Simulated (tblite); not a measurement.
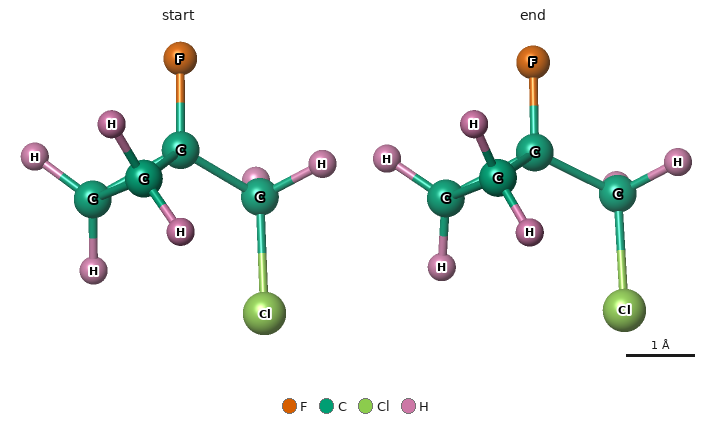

The structure of C4H6ClF before (left) and after (right) a relaxation, at one scale.

A ball-and-stick model, seen at a tilt.

The calculation used GFN2-xTB geometry optimisation, gas phase in tblite 0.8.0. 

Describe what moved and what it gained.

Answer. The largest moves after the best rigid fit, 0.11 Å, are those of H atoms. Largest moves by element: H 0.11 Å, Cl 0.09 Å, F 0.07 Å, C 0.06 Å. Near-neighbour distances that change, for instance: C–H 1.117 → 1.078 Å, C–F 1.399 → 1.377 Å, C–C 1.503 → 1.492 Å. Among the angles between lasting bonds that change: Cl–C–H 114.2° → 107.8°, C–C–C 118.4° → 124.1°, C–C–H 112.8° → 117.9°. The energy falls by 5.87 kcal/mol in 28 geometry steps.

Time and hardware: the GFN2-xTB geometry optimisation behind this (12 atoms in its input) took 0.2 s of wall time on one thread of Intel Xeon at 2.7 GHz, with a peak memory of 0.18 GiB. The host was shared with other jobs, which can slow a run.
